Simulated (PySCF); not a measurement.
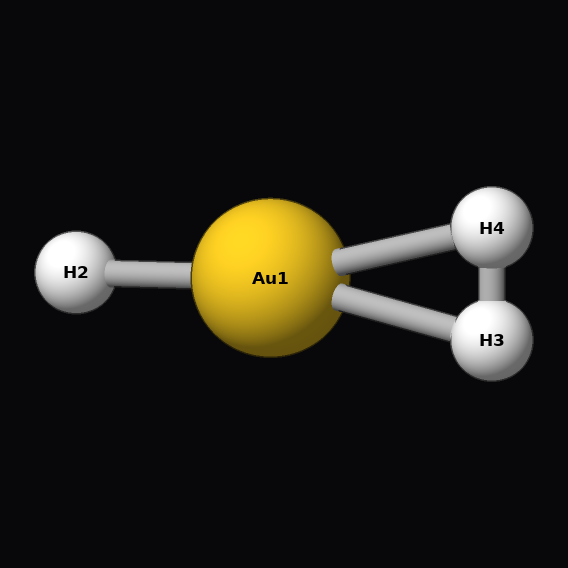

The questions are on Mulliken charges. Charge 0, singlet. Computed geometry: PBE0/def2-TZVP with core potentials optimisation. Properties computed with RKS-based PBE0, Au def2-TZVP with ECP60, H def2-TZVP; scalar-relativistic core potentials; density fitting (PySCF 2.14.0).

List the Mulliken charges.

| atom | value (e) |
| --- | --- |
| Au1 | −0.04 |
| H2 | −0.08 |
| H3 | 0.06 |
| H4 | 0.06 |

Mulliken values depend strongly on the basis set and can even reverse the polarity of a bond. The search tried a few shapes and spins; others may lie lower.

Time and hardware: the PySCF run behind this (4 atoms in its input) needed 7.1 s (wall time) on 4 threads (processor not recorded).
